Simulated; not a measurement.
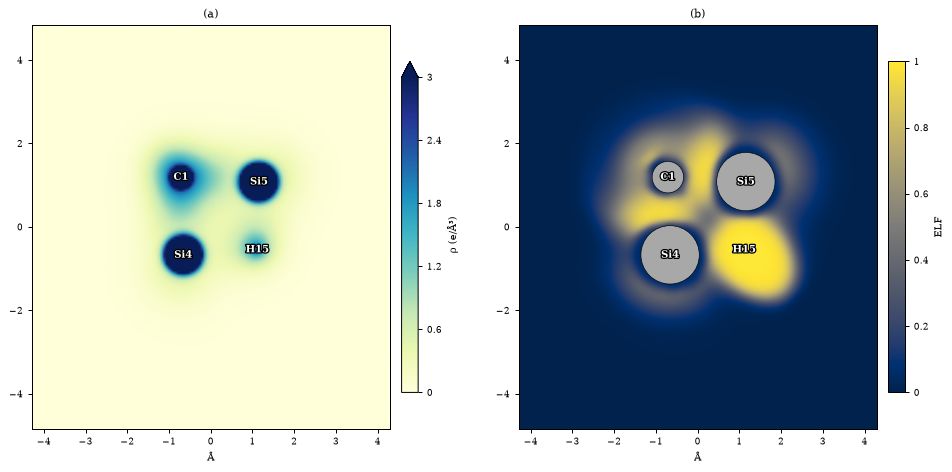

C₃H₁₁Si₂ (charge +1). (a) electron density; (b) ELF on the plane of atoms Si4, C1 and Si5. Grey discs cover the atomic cores in the ELF map.

Geometry: PBE0-D3(BJ)/def2-SVP.

Theory: isolated molecule in a Gaussian basis; Kohn-Sham density functional theory, functional PBE0.

```xyz
16

C    -0.3796   -0.9154   -2.1934
C     0.1737   -3.5460   -0.5020
C    -2.5847   -1.9441   -0.1522
Si   -0.8617   -2.0503   -0.7976
Si    0.4009    0.1358   -0.8548
H     0.3391   -1.3326   -2.9132
H    -1.2159   -0.4294   -2.7159
H     1.2306   -3.3719   -0.7515
H    -0.1986   -4.3549   -1.1543
H     0.0966   -3.8887    0.5406
H    -3.2233   -2.5981   -0.7710
H    -2.9869   -0.9224   -0.2164
H    -2.6467   -2.2959    0.8883
H     1.8724    0.0866   -0.7081
H    -0.0604   -0.9120    0.3080
H    -0.3165    1.3583   -0.4305
```

> Interpret the plot.

The plane passes through C, Si and H nuclei. C–Si (1.86 Å): ρ is about 0.96 e/Å³ halfway; the ELF peaks at about 0.95 between the atoms; a covalent bond.

Timing: the run behind this (16 atoms in its input) needed 7.2 s (wall time) on 2 threads of Arm Neoverse V2. The command was `dft run input.yaml --threads 2 --pin off --max-ram 4350MiB --events-out events.jsonl --progress --plain --runs-dir runs`. The host was shared with other jobs. The program was a development build.
